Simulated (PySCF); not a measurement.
# CH8SSi2: core binding energies at several levels of theory, part 3 of 4

PySCF 2.14.0. Atoms count from 0.

### Step 8. X-ray photoelectron lines: SCAN, X2C

The job: settings as JSON, then the geometry in Å.

```
{"job": {"kind": "xps", "basis": "pcX-1"}, "charge": 0, "multiplicity": 1}
C     -2.192866     0.381343     0.316449
Si    -0.445079     0.447713     0.975567
S      0.862708     0.707044    -0.722092
Si     2.740770     0.864267     0.307396
H     -2.443572     1.318077    -0.203469
H     -2.309828    -0.451991    -0.392242
H     -2.906919     0.239006     1.142479
H     -0.085433    -0.809970     1.700484
H     -0.264378     1.589703     1.924706
H      3.022181    -0.366854     1.105873
H      2.753315     2.039816     1.229356
H      3.783202     1.034099    -0.743633
```

Level: delta-SCF UKS SCAN, pcX-1 on the ionised atom, pcseg-1 elsewhere, spin-free X2C.

What it wrote:

```text
ground state, core basis on atom 0 (C), 118 functions
  cycle   1  E = -1022.12523310  |g| = 4.33e-01
  cycle   2  E = -1022.07177803  |g| = 5.99e-01
  cycle   3  E = -1022.17677717  |g| = 5.00e-02
  cycle   4  E = -1022.17761187  |g| = 2.51e-02
  cycle   5  E = -1022.17780927  |g| = 6.66e-03
  cycle   6  E = -1022.17782221  |g| = 1.75e-03
  cycle   7  E = -1022.17782458  |g| = 6.58e-04
  cycle   8  E = -1022.17782464  |g| = 1.25e-04
  E(ground) = -1022.25558756 Eh
hole in C 1s of atom 0
  cycle   1  E = -1010.93793436  |g| = 1.50e+00
  cycle   2  E = -1010.36255095  |g| = 1.71e+00
  cycle   3  E = -1011.45741085  |g| = 3.22e-01
  cycle   4  E = -1011.49310794  |g| = 1.23e-01
  cycle   5  E = -1011.50214302  |g| = 4.83e-02
  cycle   6  E = -1011.50366491  |g| = 9.48e-03
  cycle   7  E = -1011.50372516  |g| = 3.44e-03
  cycle   8  E = -1011.50373566  |g| = 1.26e-03
  cycle   9  E = -1011.50373662  |g| = 6.04e-04
  cycle  10  E = -1011.50373618  |g| = 2.06e-04
  E(ion) = -1011.58073080 Eh   <S^2> = 0.7668   hole on atom = 1.000   binding energy = 290.478 eV
ground state, core basis on atom 1 (Si), 130 functions
  cycle   1  E = -1022.27475933  |g| = 1.84e-01
  cycle   2  E = -1022.27453181  |g| = 5.38e-02
  cycle   3  E = -1022.27441198  |g| = 5.23e-02
  cycle   4  E = -1022.27517734  |g| = 6.37e-03
  cycle   5  E = -1022.27518229  |g| = 1.27e-03
  cycle   6  E = -1022.27518459  |g| = 1.77e-04
  E(ground) = -1022.31112830 Eh
hole in Si 1s of atom 1
  cycle   1  E = -953.32792807  |g| = 4.35e+00
  cycle   2  E = -953.20773426  |g| = 2.20e+00
  cycle   3  E = -953.78250753  |g| = 9.23e-01
  cycle   4  E = -954.30032878  |g| = 3.57e-01
  cycle   5  E = -954.38171980  |g| = 1.18e-01
  cycle   6  E = -954.39036781  |g| = 4.82e-02
  cycle   7  E = -954.39192426  |g| = 9.64e-03
  cycle   8  E = -954.39198206  |g| = 2.33e-03
  cycle   9  E = -954.39198515  |g| = 7.76e-04
  cycle  10  E = -954.39198445  |g| = 3.01e-04
  E(ion) = -954.43729827 Eh   <S^2> = 0.7525   hole on atom = 1.000   binding energy = 1846.941 eV
hole in Si 2p of atom 1
  cycle   1  E = -1017.98421388  |g| = 1.23e+00
  cycle   2  E = -1017.66678242  |g| = 1.22e+00
  cycle   3  E = -1018.21477793  |g| = 3.67e-01
  cycle   4  E = -1018.30370436  |g| = 1.20e-01
  cycle   5  E = -1018.31225402  |g| = 5.03e-02
  cycle   6  E = -1018.31403764  |g| = 9.13e-03
  cycle   7  E = -1018.31408480  |g| = 2.41e-03
  cycle   8  E = -1018.31408925  |g| = 5.64e-04
  cycle   9  E = -1018.31408884  |g| = 2.50e-04
  E(ion) = -1018.36234320 Eh   <S^2> = 0.7524   hole on atom = 1.002   binding energy = 107.452 eV
  2p3/2 = 107.199 eV   2p1/2 = 107.822 eV
ground state, core basis on atom 2 (S), 130 functions
  cycle   1  E = -1022.32274541  |g| = 2.62e-01
  cycle   2  E = -1022.32233276  |g| = 6.09e-02
  cycle   3  E = -1022.32161899  |g| = 7.98e-02
  cycle   4  E = -1022.32359124  |g| = 5.45e-03
  cycle   5  E = -1022.32359932  |g| = 2.04e-03
  cycle   6  E = -1022.32359734  |g| = 3.04e-04
  E(ground) = -1022.38642162 Eh
hole in S 1s of atom 2
  cycle   1  E = -930.09823814  |g| = 5.08e+00
  cycle   2  E = -930.45788020  |g| = 2.13e+00
  cycle   3  E = -930.88281477  |g| = 9.04e-01
  cycle   4  E = -931.27947062  |g| = 2.95e-01
  cycle   5  E = -931.32554794  |g| = 5.04e-02
  cycle   6  E = -931.32653800  |g| = 2.13e-02
  cycle   7  E = -931.32677868  |g| = 5.39e-03
  cycle   8  E = -931.32678925  |g| = 3.12e-03
  cycle   9  E = -931.32679541  |g| = 2.64e-04
  E(ion) = -931.38131700 Eh   <S^2> = 0.7512   hole on atom = 1.000   binding energy = 2476.375 eV
hole in S 2p of atom 2
  cycle   1  E = -1015.65402239  |g| = 1.52e+00
  cycle   2  E = -1015.59228564  |g| = 1.24e+00
  cycle   3  E = -1016.06839694  |g| = 2.47e-01
  cycle   4  E = -1016.10177201  |g| = 7.97e-02
  cycle   5  E = -1016.10543931  |g| = 2.80e-02
  cycle   6  E = -1016.10580732  |g| = 1.10e-02
  cycle   7  E = -1016.10588028  |g| = 2.48e-03
  cycle   8  E = -1016.10588388  |g| = 8.72e-04
  cycle   9  E = -1016.10588366  |g| = 2.59e-04
  E(ion) = -1016.17604308 Eh   <S^2> = 0.7533   hole on atom = 1.001   binding energy = 168.993 eV
  2p3/2 = 168.726 eV   2p1/2 = 169.958 eV
ground state, core basis on atom 3 (Si), 130 functions
  cycle   1  E = -1022.27456288  |g| = 1.83e-01
  cycle   2  E = -1022.27416391  |g| = 5.46e-02
  cycle   3  E = -1022.27370282  |g| = 6.15e-02
  cycle   4  E = -1022.27499689  |g| = 6.77e-03
  cycle   5  E = -1022.27500702  |g| = 8.25e-04
  cycle   6  E = -1022.27500737  |g| = 1.06e-04
  E(ground) = -1022.31081682 Eh
hole in Si 1s of atom 3
  cycle   1  E = -953.32448561  |g| = 4.35e+00
  cycle   2  E = -953.20648878  |g| = 2.19e+00
  cycle   3  E = -953.78222162  |g| = 9.13e-01
  cycle   4  E = -954.28579684  |g| = 3.75e-01
  cycle   5  E = -954.37648694  |g| = 1.16e-01
  cycle   6  E = -954.38480925  |g| = 4.53e-02
  cycle   7  E = -954.38619057  |g| = 1.28e-02
  cycle   8  E = -954.38628646  |g| = 3.56e-03
  cycle   9  E = -954.38629407  |g| = 1.28e-03
  cycle  10  E = -954.38629607  |g| = 3.63e-04
  E(ion) = -954.43145488 Eh   <S^2> = 0.7526   hole on atom = 1.000   binding energy = 1847.092 eV
hole in Si 2p of atom 3
  cycle   1  E = -1017.98064774  |g| = 1.23e+00
  cycle   2  E = -1017.68455222  |g| = 1.19e+00
  cycle   3  E = -1018.20097666  |g| = 3.78e-01
  cycle   4  E = -1018.29730522  |g| = 1.22e-01
  cycle   5  E = -1018.30639273  |g| = 4.37e-02
  cycle   6  E = -1018.30773183  |g| = 1.08e-02
  cycle   7  E = -1018.30780349  |g| = 3.40e-03
  cycle   8  E = -1018.30781099  |g| = 1.15e-03
  cycle   9  E = -1018.30781151  |g| = 3.03e-04
  E(ion) = -1018.35617693 Eh   <S^2> = 0.7525   hole on atom = 1.002   binding energy = 107.611 eV
  2p3/2 = 107.364 eV   2p1/2 = 107.986 eV
```

Wall time 38 s (1 thread of Arm Neoverse N1, shared host); peak memory 0.5 GiB.

The holes in one table. −ε is the ground-state orbital energy:

```csv
hole,stands for,environment,ΔSCF (eV; 2p as the shell's mean),−ε (eV),⟨S²⟩
C1s on C0,C0,methyl carbon bonded to Si,290.48,273.5,0.767
Si1s on Si1,Si1,"silicon bonded to C, S, 2 H",1846.94,1794.0,0.753
Si2p on Si1,Si1,"silicon bonded to C, S, 2 H",107.41,96.8,0.752
S1s on S2,S2,sulfur bonded to 2 Si,2476.38,2414.6,0.751
S2p on S2,S2,sulfur bonded to 2 Si,169.14,157.8,0.753
Si1s on Si3,Si3,"silicon bonded to S, 3 H",1847.09,1794.1,0.753
Si2p on Si3,Si3,"silicon bonded to S, 3 H",107.57,96.9,0.752
```

With the spin-orbit splitting: Si1 2p3/2 107.20, 2p1/2 107.82 eV; S2 2p3/2 168.73, 2p1/2 169.96 eV; Si3 2p3/2 107.36, 2p1/2 107.99 eV. The table gives each 2p level as the mean over the whole 2p shell (two parts 2p3/2, one part 2p1/2), which differs a little from the single hole in the log.

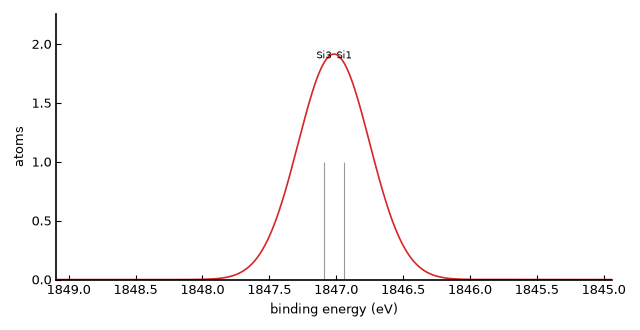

The Si1s photoelectron lines, weighted by the number of atoms. Lines are broadened to a width of 0.60 eV (Gaussian).

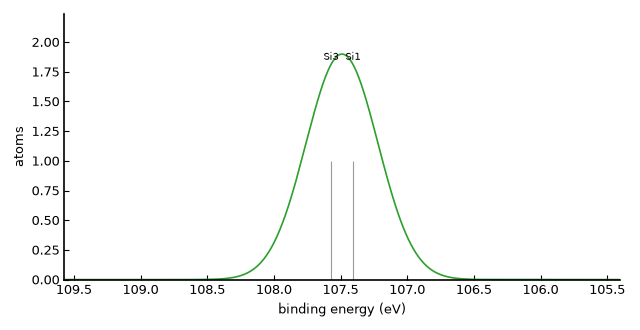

The Si2p photoelectron lines, weighted by the number of atoms. Lines are broadened to a width of 0.60 eV (Gaussian).

### Step 9. X-ray photoelectron lines: SCAN, X2C

Settings changed since step 8:

```diff
@@ -1,2 +1,2 @@
-{"job": {"kind": "xps", "basis": "pcX-1"}, "charge": 0, "multiplicity": 1}
+{"job": {"kind": "xps", "basis": "def2-TZVP"}, "charge": 0, "multiplicity": 1}
 C     -2.192866     0.381343     0.316449
```

With the program's defaults for keys left out, this is: delta-SCF UKS SCAN, def2-TZVP on the ionised atom, pcseg-1 elsewhere, spin-free X2C.

What it wrote:

```text
ground state, core basis on atom 0 (C), 125 functions
  cycle   1  E = -1022.14157534  |g| = 4.45e-01
  cycle   2  E = -1022.08371775  |g| = 6.18e-01
  cycle   3  E = -1022.19566942  |g| = 5.17e-02
  cycle   4  E = -1022.19657776  |g| = 2.48e-02
  cycle   5  E = -1022.19677591  |g| = 7.02e-03
  cycle   6  E = -1022.19679126  |g| = 1.85e-03
  cycle   7  E = -1022.19679455  |g| = 7.57e-04
  cycle   8  E = -1022.19679550  |g| = 1.64e-04
  E(ground) = -1022.27465798 Eh
hole in C 1s of atom 0
  cycle   1  E = -1010.95536066  |g| = 1.46e+00
  cycle   2  E = -1010.38353498  |g| = 1.59e+00
  cycle   3  E = -1011.43875003  |g| = 3.70e-01
  cycle   4  E = -1011.49379204  |g| = 1.40e-01
  cycle   5  E = -1011.50622536  |g| = 4.52e-02
  cycle   6  E = -1011.50752018  |g| = 1.09e-02
  cycle   7  E = -1011.50760061  |g| = 3.16e-03
  cycle   8  E = -1011.50761134  |g| = 1.55e-03
  cycle   9  E = -1011.50761173  |g| = 5.96e-04
  cycle  10  E = -1011.50761356  |g| = 2.34e-04
  E(ion) = -1011.58450029 Eh   <S^2> = 0.7657   hole on atom = 1.000   binding energy = 290.894 eV
ground state, core basis on atom 1 (Si), 127 functions
  cycle   1  E = -1022.22621700  |g| = 4.95e-02
  cycle   2  E = -1022.22582139  |g| = 5.43e-02
  cycle   3  E = -1022.22661970  |g| = 1.06e-02
  cycle   4  E = -1022.22665389  |g| = 2.12e-03
  cycle   5  E = -1022.22665434  |g| = 5.88e-04
  cycle   6  E = -1022.22665513  |g| = 2.30e-04
  E(ground) = -1022.26378952 Eh
hole in Si 1s of atom 1
  cycle   1  E = -953.26244449  |g| = 2.95e+00
  cycle   2  E = -952.96362228  |g| = 1.89e+00
  cycle   3  E = -953.63587661  |g| = 8.59e-01
  cycle   4  E = -954.16426388  |g| = 2.42e-01
  cycle   5  E = -954.19856240  |g| = 1.00e-01
  cycle   6  E = -954.20558708  |g| = 2.74e-02
  cycle   7  E = -954.20607049  |g| = 7.40e-03
  cycle   8  E = -954.20610551  |g| = 1.44e-03
  cycle   9  E = -954.20610788  |g| = 6.38e-04
  cycle  10  E = -954.20610641  |g| = 3.32e-04
  E(ion) = -954.25236047 Eh   <S^2> = 0.7525   hole on atom = 1.000   binding energy = 1850.685 eV
hole in Si 2p of atom 1
  cycle   1  E = -1017.93747602  |g| = 1.19e+00
  cycle   2  E = -1017.52232582  |g| = 1.23e+00
  cycle   3  E = -1018.12895464  |g| = 4.27e-01
  cycle   4  E = -1018.25327486  |g| = 1.19e-01
  cycle   5  E = -1018.26137434  |g| = 5.31e-02
  cycle   6  E = -1018.26335606  |g| = 1.06e-02
  cycle   7  E = -1018.26342535  |g| = 2.03e-03
  cycle   8  E = -1018.26342736  |g| = 5.66e-04
  cycle   9  E = -1018.26342680  |g| = 2.03e-04
  E(ion) = -1018.31351482 Eh   <S^2> = 0.7522   hole on atom = 1.003   binding energy = 107.492 eV
  2p3/2 = 107.247 eV   2p1/2 = 107.859 eV
ground state, core basis on atom 2 (S), 127 functions
  cycle   1  E = -1022.21269601  |g| = 4.77e-02
  cycle   2  E = -1022.21205969  |g| = 6.16e-02
  cycle   3  E = -1022.21332294  |g| = 8.89e-03
  cycle   4  E = -1022.21333693  |g| = 2.47e-03
  cycle   5  E = -1022.21334232  |g| = 3.33e-04
  E(ground) = -1022.27870121 Eh
hole in S 1s of atom 2
  cycle   1  E = -929.96946682  |g| = 3.45e+00
  cycle   2  E = -930.15957040  |g| = 1.77e+00
  cycle   3  E = -930.67931357  |g| = 7.82e-01
  cycle   4  E = -931.04214060  |g| = 1.93e-01
  cycle   5  E = -931.06115755  |g| = 6.33e-02
  cycle   6  E = -931.06356456  |g| = 9.23e-03
  cycle   7  E = -931.06360317  |g| = 1.93e-03
  cycle   8  E = -931.06360481  |g| = 1.04e-03
  cycle   9  E = -931.06360527  |g| = 2.73e-04
  E(ion) = -931.12207008 Eh   <S^2> = 0.7511   hole on atom = 1.000   binding energy = 2480.498 eV
hole in S 2p of atom 2
  cycle   1  E = -1015.53817379  |g| = 1.47e+00
  cycle   2  E = -1015.39182364  |g| = 1.20e+00
  cycle   3  E = -1015.91758099  |g| = 3.06e-01
  cycle   4  E = -1015.97761640  |g| = 8.37e-02
  cycle   5  E = -1015.98179504  |g| = 3.11e-02
  cycle   6  E = -1015.98234141  |g| = 6.16e-03
  cycle   7  E = -1015.98236131  |g| = 3.00e-03
  cycle   8  E = -1015.98236696  |g| = 8.60e-04
  cycle   9  E = -1015.98236597  |g| = 3.34e-04
  E(ion) = -1016.05526713 Eh   <S^2> = 0.7535   hole on atom = 1.001   binding energy = 169.348 eV
  2p3/2 = 169.067 eV   2p1/2 = 170.277 eV
ground state, core basis on atom 3 (Si), 127 functions
  cycle   1  E = -1022.22390585  |g| = 4.43e-02
  cycle   2  E = -1022.22388050  |g| = 3.18e-02
  cycle   3  E = -1022.22405801  |g| = 1.05e-02
  cycle   4  E = -1022.22410014  |g| = 1.04e-03
  cycle   5  E = -1022.22409871  |g| = 6.30e-04
  cycle   6  E = -1022.22410049  |g| = 1.21e-04
  E(ground) = -1022.26100464 Eh
hole in Si 1s of atom 3
  cycle   1  E = -953.25550782  |g| = 2.95e+00
  cycle   2  E = -952.91358452  |g| = 1.88e+00
  cycle   3  E = -953.60736428  |g| = 8.63e-01
  cycle   4  E = -954.15008845  |g| = 2.59e-01
  cycle   5  E = -954.19009658  |g| = 9.56e-02
  cycle   6  E = -954.19641433  |g| = 2.88e-02
  cycle   7  E = -954.19696016  |g| = 9.43e-03
  cycle   8  E = -954.19701519  |g| = 2.57e-03
  cycle   9  E = -954.19701902  |g| = 1.05e-03
  cycle  10  E = -954.19702046  |g| = 4.14e-04
  E(ion) = -954.24300163 Eh   <S^2> = 0.7526   hole on atom = 1.000   binding energy = 1850.864 eV
hole in Si 2p of atom 3
  cycle   1  E = -1017.93055743  |g| = 1.18e+00
  cycle   2  E = -1017.52545970  |g| = 1.20e+00
  cycle   3  E = -1018.10621770  |g| = 4.42e-01
  cycle   4  E = -1018.24338265  |g| = 1.22e-01
  cycle   5  E = -1018.25202825  |g| = 4.67e-02
  cycle   6  E = -1018.25356919  |g| = 1.28e-02
  cycle   7  E = -1018.25367834  |g| = 2.79e-03
  cycle   8  E = -1018.25368252  |g| = 1.27e-03
  cycle   9  E = -1018.25368207  |g| = 3.01e-04
  E(ion) = -1018.30383822 Eh   <S^2> = 0.7523   hole on atom = 1.003   binding energy = 107.680 eV
  2p3/2 = 107.441 eV   2p1/2 = 108.053 eV
```

It took 44 s on 1 thread of Arm Neoverse N1, shared host; peak memory 0.5 GiB.

The holes in one table. −ε is the ground-state orbital energy:

```csv
hole,stands for,environment,ΔSCF (eV; 2p as the shell's mean),−ε (eV),⟨S²⟩
C1s on C0,C0,methyl carbon bonded to Si,290.89,273.5,0.766
Si1s on Si1,Si1,"silicon bonded to C, S, 2 H",1850.69,1794.8,0.752
Si2p on Si1,Si1,"silicon bonded to C, S, 2 H",107.45,96.7,0.752
S1s on S2,S2,sulfur bonded to 2 Si,2480.50,2415.8,0.751
S2p on S2,S2,sulfur bonded to 2 Si,169.47,158.0,0.754
Si1s on Si3,Si3,"silicon bonded to S, 3 H",1850.86,1795.0,0.753
Si2p on Si3,Si3,"silicon bonded to S, 3 H",107.64,96.9,0.752
```

With the spin-orbit splitting: Si1 2p3/2 107.25, 2p1/2 107.86 eV; S2 2p3/2 169.07, 2p1/2 170.28 eV; Si3 2p3/2 107.44, 2p1/2 108.05 eV. The table gives each 2p level as the mean over the whole 2p shell (two parts 2p3/2, one part 2p1/2), which differs a little from the single hole in the log.

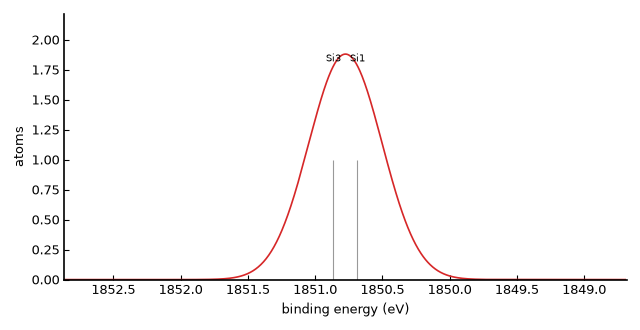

The Si1s photoelectron lines, weighted by the number of atoms. Lines are broadened to a width of 0.60 eV (Gaussian).

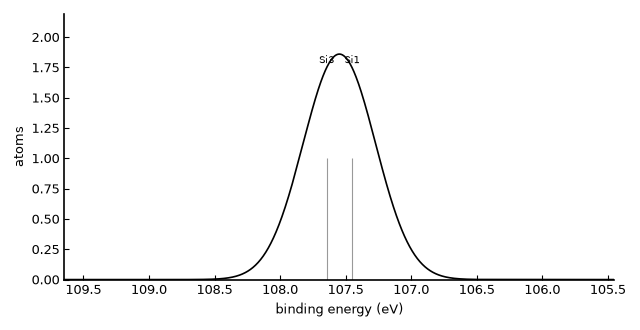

The Si2p photoelectron lines, weighted by the number of atoms. Lines are broadened to a width of 0.60 eV (Gaussian).

[end of part 3 of 4]
